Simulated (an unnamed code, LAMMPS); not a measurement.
# Glassy 72SiO2-17Al2O3-6BaO-6ZnO (mol %) (116 atoms): where an added charge goes, part 3 of 4

Does an extra electron or hole in glassy 72SiO2-17Al2O3-6BaO-6ZnO (mol %) (116 atoms) stay spread out, or do the atoms trap it?

unnamed code; Kohn-Sham DFT, LDA, PAW (set soft_2), plane waves.

The cell: 26 Si, 12 Al, 2 Ba, 2 Zn and 74 O. The quench rate of 50 K/ps far exceeds what a furnace or splat quench reaches. The network of bonds at the start is that of the classical potential that made the cell. Only the Γ point is sampled, in a cell whose shortest periodic width is 12 Å. The levels lack spin–orbit coupling.

So far. Step 6 (An extra electron, atoms relaxed): The relaxation converged after 7 steps, 0.0676 eV below its start, with a largest force component of 0.024 eV/Å. Step 6 (An extra electron, atoms relaxed): An extra electron, atoms relaxed: the energy stands 5.28 eV above that of the reference, with a moment of 0.97 μB.

## Step 7: An extra electron, levels at the relaxed geometry

A single point at the new geometry gives levels and spin density.

input.yaml

```yaml
crystal:
  lattice:
    - [12.2021, 0.0, 0.0]
    - [0.0, 12.2021, 0.0]
    - [0.0, 0.0, 12.2021]
  atoms:
    - { symbol: Si, position: [0.53478, 0.87728, 0.63625] }
    - { symbol: Si, position: [0.75009, 0.83639, 0.7506] }
    - { symbol: Si, position: [0.89352, 0.07893, 0.21667] }
    - { symbol: Si, position: [0.40679, 0.23652, 0.06262] }
    - { symbol: Si, position: [0.89286, 0.73539, 0.30012] }
    - { symbol: Si, position: [0.36069, 0.70059, 0.58577] }
    [... 104 atom lines left out ...]
    - { symbol: O, position: [0.1167, 0.66296, 0.05145] }
    - { symbol: O, position: [0.08234, 0.46602, 0.96934] }
    - { symbol: O, position: [0.87336, 0.97309, 0.13547] }
    - { symbol: O, position: [0.42647, 0.10761, 0.09413] }
    - { symbol: O, position: [0.5619, 0.73178, 0.95502] }
    - { symbol: O, position: [0.22205, 0.34753, 0.53664] }
total_charge: -1
kpoints:
  mp_grid: { grid: [1, 1, 1] }
hamiltonian:
  xc: lda
scf:
  occupations: { method: fermi_dirac, width: 0.01 }
  lower_state_search: "off"
output:
  forces: true
  stress: true
  populations: intrinsic
  dos:
    method: { smearing: { sigma: 0.1 } }
    de: 0.1
    projected: { site_lists: { Al: [Al], Ba: [Ba], O: [O], Si: [Si], Zn: [Zn] } }
  eigenvalues: true
  write_density: true
  write_potential: true
  volumetric_format: npy
magnetization:
  spin_polarized: true
  initial_magnetization: 1
```

Started as:

```bash
dft run input.yaml --threads 4 --pin off --max-ram 8192MiB --backend cpu --events-out ev --progress --plain --runs-dir out
```

Numbers of over 12 decimals in the logs are rounded to 6 here.

Output:

```text
[...]
Crystal: 116 atoms, lattice volume = 1816.786 Å³
Basis set: ecut = 420 eV, 35513 PW (Γ)
Bands: 431, of which v1, the nominal top of the filled ones, is band 315 counted from 1 (314 counted from 0)
Symmetry: 1 space group operations
[...]
k-points: 1
[...]
Starting moments: Σ|m| = 1 μB on 116 of 116 sites
[...]
SCF iter   1: F=—  HF=-81315.092071 eV  |F-HF|=—  |Δ(HF+E_count)|=         —  Δρ=4.95e-2 (↑4.92e-2 ↓4.95e-2)  dr2=1.95e2  dr2_m=1.06e-1  M=1.000 μB ∫|m|=1.052 μB  β_m=1.00  ethr=3.10e-3  ⟨swp⟩=8.0  Hψ=4556  notcnv=0  defer=190
[...]
SCF iter   2: F=—  HF=-81267.707712 eV  |F-HF|=—  |Δ(HF+E_count)|=         —  Δρ=2.35e-2 (↑2.34e-2 ↓2.35e-2)  dr2=5.27e1  dr2_m=2.44e-3  M=1.000 μB ∫|m|=1.044 μB  β_m=0.30  ethr=3.10e-3  ⟨swp⟩=3.0  Hψ=1637  notcnv=0  defer=219
[...]
SCF iter   8: F=—  HF=-81249.388374 eV  |F-HF|=—  |Δ(HF+E_count)|=   5.47e-3  Δρ=4.40e-4 (↑3.89e-4 ↓4.40e-4)  dr2=7.12e-3  dr2_m=1.86e-3  M=0.974 μB ∫|m|=1.008 μB  β_m=0.30  ethr=3.42e-6  ⟨swp⟩=2.5  Hψ=1202  notcnv=0  defer=224
[...]
SCF iter  10: F=—  HF=-81249.395983 eV  |F-HF|=—  |Δ(HF+E_count)|=   5.21e-3  Δρ=1.25e-4 (↑1.25e-4 ↓9.99e-5)  dr2=1.08e-3  dr2_m=2.21e-5  M=0.966 μB ∫|m|=1.001 μB  β_m=0.64  ethr=5.96e-7  ⟨swp⟩=3.0  Hψ=1146  notcnv=0  defer=224
[...]
SCF iter  16: F=-81249.400364 eV  HF=-81249.400364 eV  |F-HF|=1.01e-7  |Δ(HF+E_count)|=   1.78e-7  Δρ=6.82e-7 (↑6.28e-7 ↓6.82e-7)  dr2=5.09e-8  dr2_m=1.37e-9  M=0.966 μB ∫|m|=1.001 μB  β_m=0.80  ethr=1.59e-11  ⟨swp⟩=26.0  Hψ=9038  notcnv=0
SCF iter  17: F=-81249.400364 eV  HF=-81249.400364 eV  |F-HF|=1.59e-9  |Δ(HF+E_count)|=   1.01e-7  Δρ=5.53e-7 (↑5.53e-7 ↓5.33e-7)  dr2=2.16e-8  dr2_m=1.11e-10  M=0.966 μB ∫|m|=1.001 μB  ethr=8.10e-12  ⟨swp⟩=6.0  Hψ=4676  notcnv=0
SCF 1 converged in 17 iterations: F = -81249.400364 eV  dr2 = 2.16e-8
[...]
SCF converged after 17 iterations
Magnetization: 0.9657 μB (314.9828 up, 314.0172 down)
Absolute magnetization: 1.0011 μB (∫|ρ↑−ρ↓|, with the PAW one-centre terms)
[...]
Per-site moments (μB) at R_I (Å): [(0.000280667, 0.657698), (0.000251628, 0.657357), (0.00108539, 0.659126), (0.00303856, 0.668817), (0.000781858, 0.669101), [...]
Free energy (F): -81249.400364 eV
[...]
Internal energy: -81249.398629 eV  (E = F + TS)
E sigma→0 (E₀):  -81249.399497 eV
Entropy (-TS):   -0.001735 eV (-0.015 meV/atom)
Fermi energy:    5.271268 eV
[...]
Σ components = -81249.400364   (vs F -81249.400364, Δ=0.00e0)
--- Forces (eV/Å), atoms counted from 1 ---
  atom   1  Si    -0.00166471    -0.01028530    -0.00548194
  atom   2  Si    -0.00895292     0.00275124    -0.00507771
  atom   3  Si     0.00411168    -0.00327336     0.00440170
  atom   4  Si     0.01341401     0.00630315    -0.00502724
[...]
atom 116  O     -0.00188499    -0.00048175     0.00435358
  max |Σ_I F_I| component: 5.83e-5 eV/Å
--- Stress (GPa, compression-positive) ---
       -2.881313       0.868067      -0.358806
        0.868067      -5.239298       0.603444
       -0.358806       0.603444      -4.923414
  P = ⅓ Tr σ = -4.3480 GPa (-43.480 kbar)
--- Band table (eV) ---
[...]
--- intrinsic populations: 116 sites ---
  site symbol       q [e]    m [muB]
     0     Si      2.2699     0.0032
     1     Si      2.3192     0.0028
     2     Si      2.3220     0.0076
[...]
115      O      6.8592     0.0011
  spilling = -0.000000 (of n_electrons = 629.000000)
```

It took 70 s on 4 threads of Intel Xeon Platinum 8259CL at 2.50GHz (Skylake/Cascade Lake), shared host; peak memory 4.1 GiB; 4.5 min of CPU time.

An extra electron, levels at the relaxed geometry: the energy stands 5.28 eV above that of the reference, with a moment of 0.97 μB.

The levels nearest the highest filled one (over half full), pooled over k-points and spins:

```csv
level less the highest filled one (eV),occupation
-3.67,1
-3.62,1
-3.62,1
0,0.983
0.081,0.017
0.745,0
0.832,0
0.935,0
```

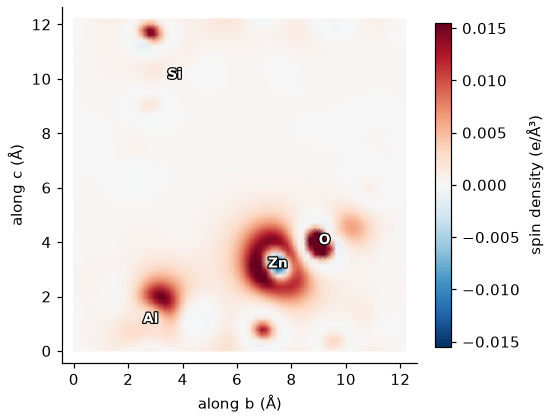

Spin density in the bc plane at fractional x = 0.488, with atoms of Si and Al and Zn and O within 0.2 Å of it. The map starts off the cell's origin, so that atoms lie inside it.

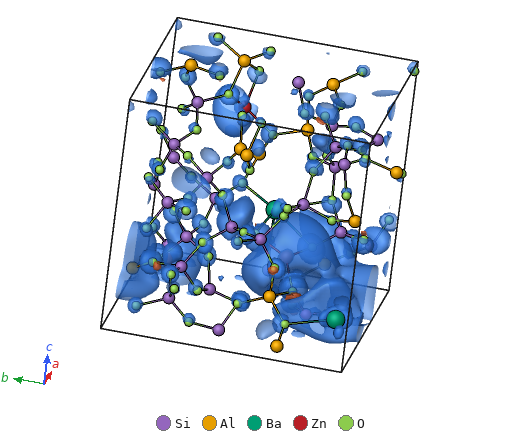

Surfaces of spin density = ±0.0014 e/Å³, which hold about 50 % of the integral of its size. The two colours are the two signs. Bonds to atoms that aren't drawn are left out.

## Step 8: Neutral at the geometry of the electron

The neutral cell at the new geometry gives the energy of that geometry without the charge.

input.yaml

```yaml
crystal:
  lattice:
    - [12.2021, 0.0, 0.0]
    - [0.0, 12.2021, 0.0]
    - [0.0, 0.0, 12.2021]
  atoms:
    [... the 116 atom lines of step 7 ...]
kpoints:
  mp_grid: { grid: [1, 1, 1] }
hamiltonian:
  xc: lda
scf:
  occupations: { method: fixed }
output:
  forces: true
  stress: true
  populations: intrinsic
  dos:
    method: { smearing: { sigma: 0.1 } }
    de: 0.1
    projected: { site_lists: { Al: [Al], Ba: [Ba], O: [O], Si: [Si], Zn: [Zn] } }
  eigenvalues: true
```

Output:

```text
[...]
Crystal: 116 atoms, lattice volume = 1816.786 Å³
Basis set: ecut = 420 eV, 35513 PW (Γ)
Bands: 430, of which v1, the nominal top of the filled ones, is band 314 counted from 1 (313 counted from 0)
Symmetry: 1 space group operations
[...]
k-points: 1
[...]
SCF iter   1: F=—  HF=-81255.332097 eV  |F-HF|=—  |Δ(HF+E_count)|=         —  Δρ=1.25e-2  dr2=2.68e0  ethr=1.77e-3  ⟨swp⟩=4.0  Hψ=1700  notcnv=0  defer=113
[...]
SCF iter   9: F=—  HF=-81254.557423 eV  |F-HF|=—  |Δ(HF+E_count)|=   1.66e-7  Δρ=2.90e-6  dr2=1.13e-7  ethr=1.38e-10  ⟨swp⟩=2.0  Hψ=559  notcnv=0  defer=111
SCF iter  10: F=-81254.557423 eV  HF=-81254.557423 eV  |F-HF|=4.16e-9  |Δ(HF+E_count)|=   1.05e-8  Δρ=9.19e-7  dr2=1.41e-8  ethr=1.59e-11  ⟨swp⟩=20.0  Hψ=3251  notcnv=0
SCF 1 converged in 10 iterations: F = -81254.557423 eV  dr2 = 1.41e-8
[...]
SCF converged after 10 iterations
Free energy (F): -81254.557423 eV
[...]
Internal energy: -81254.557423 eV  (E = F + TS)
E sigma→0 (E₀):  -81254.557423 eV
Fermi energy:    1.739147 eV
[...]
Σ components = -81254.557423   (vs F -81254.557423, Δ=0.00e0)
--- Forces (eV/Å), atoms counted from 1 ---
  atom   1  Si    -0.01462988    -0.09307104     0.03153781
  atom   2  Si     0.02841032    -0.01085455    -0.09424387
  atom   3  Si     0.19426604    -0.07777794    -0.04478788
  atom   4  Si     0.12484493     0.06907034    -0.51665324
[...]
atom 116  O      0.04777003     0.05136876    -0.10531172
  max |Σ_I F_I| component: 5.55e-5 eV/Å
--- Stress (GPa, compression-positive) ---
       -3.067153       0.931276      -0.404673
        0.931276      -5.479408       0.563192
       -0.404673       0.563192      -5.157723
  P = ⅓ Tr σ = -4.5681 GPa (-45.681 kbar)
--- Band table (eV) ---
[...]
--- intrinsic populations: 116 sites ---
  site symbol       q [e]
     0     Si      2.2639
     1     Si      2.3140
     2     Si      2.3129
[...]
115      O      6.8577
  spilling = -0.000000 (of n_electrons = 628.000000)
```

Elapsed: 26 s, on 4 threads; peak memory 2.5 GiB; 96 s of CPU time.

Neutral at the geometry of the electron: the energy stands 0.124 eV above that of the reference.

## Step 9: An extra hole, atoms held

The electron count changes by one with the atoms held: a vertical process, on a uniform background, with spin and a narrow Fermi–Dirac smearing. Its energy against the neutral cell hangs on the program's zero of potential.

input.yaml: that of step 8 with these lines changed.

```diff
@@ -6,3 +6,4 @@
   atoms:
-    [... the 116 atom lines of step 7 ...]
+    [... the 116 atom lines of step 4 ...]
+total_charge: 1
 kpoints:
@@ -12,3 +13,4 @@
 scf:
-  occupations: { method: fixed }
+  occupations: { method: fermi_dirac, width: 0.01 }
+  lower_state_search: "off"
 output:
@@ -22 +24,7 @@
   eigenvalues: true
+  write_density: true
+  write_potential: true
+  volumetric_format: npy
+magnetization:
+  spin_polarized: true
+  initial_magnetization: 1
```

Output:

```text
[...]
Crystal: 116 atoms, lattice volume = 1816.786 Å³
Basis set: ecut = 420 eV, 35513 PW (Γ)
Bands: 430, of which v1, the nominal top of the filled ones, is band 314 counted from 1 (313 counted from 0)
Symmetry: 1 space group operations
[...]
k-points: 1
[...]
Starting moments: Σ|m| = 1 μB on 116 of 116 sites
[...]
SCF iter   1: F=—  HF=-81326.813317 eV  |F-HF|=—  |Δ(HF+E_count)|=         —  Δρ=5.21e-2 (↑5.21e-2 ↓5.21e-2)  dr2=2.10e2  dr2_m=2.30e-1  M=1.000 μB ∫|m|=1.048 μB  β_m=1.00  ethr=3.10e-3  ⟨swp⟩=7.0  Hψ=4212  notcnv=0  defer=210
[...]
SCF iter   2: F=—  HF=-81275.152073 eV  |F-HF|=—  |Δ(HF+E_count)|=         —  Δρ=2.59e-2 (↑2.44e-2 ↓2.59e-2)  dr2=5.69e1  dr2_m=1.89e-1  M=0.111 μB ∫|m|=0.345 μB  β_m=0.30  ethr=3.10e-3  ⟨swp⟩=3.0  Hψ=1956  notcnv=0  defer=214
[...]
SCF iter  16: F=—  HF=-81256.078977 eV  |F-HF|=—  |Δ(HF+E_count)|=   4.12e-4  Δρ=2.48e-3 (↑6.55e-4 ↓2.48e-3)  dr2=1.59e-1  dr2_m=3.49e-2  M=0.980 μB ∫|m|=1.053 μB  β_m=0.30  ethr=2.96e-5  ⟨swp⟩=3.0  Hψ=669  notcnv=0  defer=218
[...]
spin-set hold released at iteration 16 (site moments' squared step at or under half its running peak, from the soft ceiling on): the magnetisation degrees of freedom join the quasi-Newton model from the next iteration; the mixer history was flushed
SCF iter  17: F=—  HF=-81256.197731 eV  |F-HF|=—  |Δ(HF+E_count)|=   1.19e-1  Δρ=6.38e-3 (↑1.29e-3 ↓6.38e-3)  dr2=1.78e0  dr2_m=1.28e-1  M=0.827 μB ∫|m|=0.961 μB  β_m=0.12  ethr=2.54e-5  ⟨swp⟩=5.0  Hψ=1190  notcnv=0  defer=218  recentre
SCF iter  18: F=—  HF=-81256.084874 eV  |F-HF|=—  |Δ(HF+E_count)|=   1.13e-1  Δρ=3.19e-3 (↑7.13e-4 ↓3.19e-3)  dr2=4.32e-1  dr2_m=3.49e-2  M=0.994 μB ∫|m|=1.067 μB  β_m=0.12  ethr=2.54e-5  ⟨swp⟩=3.5  Hψ=1321  notcnv=0  defer=218
[...]
SCF iter  40: F=-81256.075954 eV  HF=-81256.075954 eV  |F-HF|=1.98e-9  |Δ(HF+E_count)|=  1.16e-10  Δρ=3.30e-7 (↑1.79e-7 ↓3.30e-7)  dr2=2.61e-9  dr2_m=7.37e-10  M=0.989 μB ∫|m|=1.082 μB  β_m=0.25  ethr=1.03e-12  ⟨swp⟩=5.0  Hψ=3791  notcnv=0
SCF iter  41: F=-81256.075954 eV  HF=-81256.075954 eV  |F-HF|=1.25e-9  |Δ(HF+E_count)|=  5.82e-11  Δρ=1.77e-7 (↑9.59e-8 ↓1.77e-7)  dr2=1.36e-9  dr2_m=1.48e-10  M=0.989 μB ∫|m|=1.082 μB  ethr=1.00e-12  ⟨swp⟩=5.0  Hψ=3796  notcnv=0
SCF 1 converged in 41 iterations: F = -81256.075954 eV  dr2 = 1.36e-9
[...]
SCF converged after 41 iterations
Magnetization: 0.9890 μB (313.9945 up, 313.0055 down)
Absolute magnetization: 1.0829 μB (∫|ρ↑−ρ↓|, with the PAW one-centre terms)
[...]
Per-site moments (μB) at R_I (Å): [(-7.589708035402626e-5, 0.657294), (-0.000159562, 0.656671), (8.494483696946343e-7, 0.659313), (7.451723827880845e-5, 0.668799), (-2.6004571134379716e-5, 0.669572), [...]
Free energy (F): -81256.075954 eV
[...]
Internal energy: -81256.067256 eV  (E = F + TS)
E sigma→0 (E₀):  -81256.071605 eV
Entropy (-TS):   -0.008698 eV (-0.075 meV/atom)
Fermi energy:    1.217231 eV
[...]
Σ components = -81256.075954   (vs F -81256.075954, Δ=0.00e0)
--- Forces (eV/Å), atoms counted from 1 ---
  atom   1  Si    -0.00667901     0.12972131     0.01694382
  atom   2  Si    -0.27463763     0.15993101     0.06174586
  atom   3  Si    -0.03615602    -0.10682140     0.00821466
  atom   4  Si     0.06904261    -0.16497780    -0.02400803
[...]
atom 116  O     -0.18000116     0.01323081     0.05015210
  max |Σ_I F_I| component: 4.29e-5 eV/Å
--- Stress (GPa, compression-positive) ---
       -2.726464       1.013196      -0.490534
        1.013196      -5.212619       0.549191
       -0.490534       0.549191      -4.902637
  P = ⅓ Tr σ = -4.2806 GPa (-42.806 kbar)
--- Band table (eV) ---
[...]
--- intrinsic populations: 116 sites ---
  site symbol       q [e]    m [muB]
     0     Si      2.2580    -0.0007
     1     Si      2.3060    -0.0014
     2     Si      2.3114    -0.0001
[...]
115      O      6.8394     0.0193
  spilling = 0.000000 (of n_electrons = 627.000000)
```

The job ended after 2 min (4 threads; peak memory 4.1 GiB).

An extra hole, atoms held: the energy stands 1.39 eV below that of the reference, with a moment of 0.99 μB.

The levels nearest the highest filled one (over half full), pooled over k-points and spins:

```csv
level less the highest filled one (eV),occupation
-0.0408,0.998
-0.033,0.995
-0.0326,0.995
0,0.879
0.0383,0.136
4.17,0
4.17,0
4.90,0
```

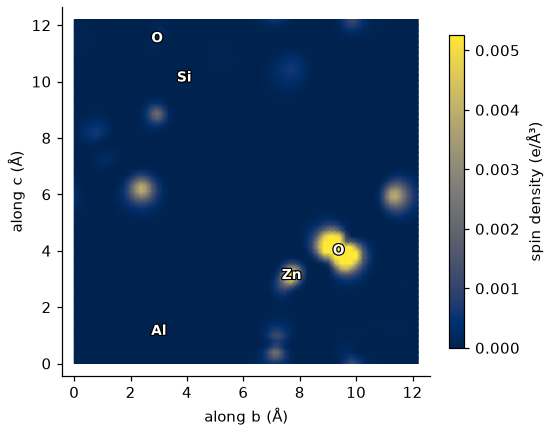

Spin density in the bc plane at fractional x = 0.494, with atoms of Si and Al and Zn and O within 0.2 Å of it. The map starts off the cell's origin, so that atoms lie inside it.

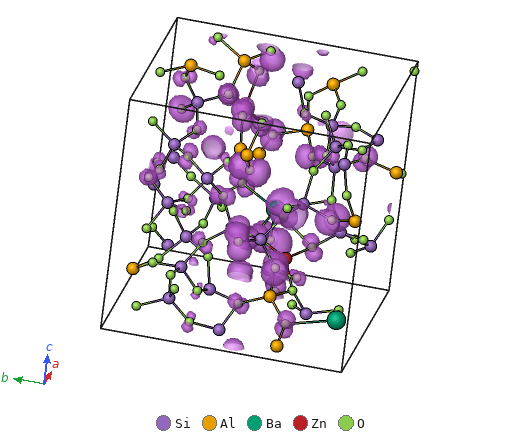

Surface of spin density = 0.0055 e/Å³, which holds about 70 % of the integral of its size. Bonds to atoms that aren't drawn are left out.

(Continued in part 4 of 4.)

[Logs are printed without paths, hosts, clocks, repeated set-up lines and the standing remarks that a program may print on its own settings, such as how far it seeks lower states.]

[Hosts, paths, dates, database ids (printed as entryN), source tags and the programs' standing remarks are cut or masked in the printed files.]
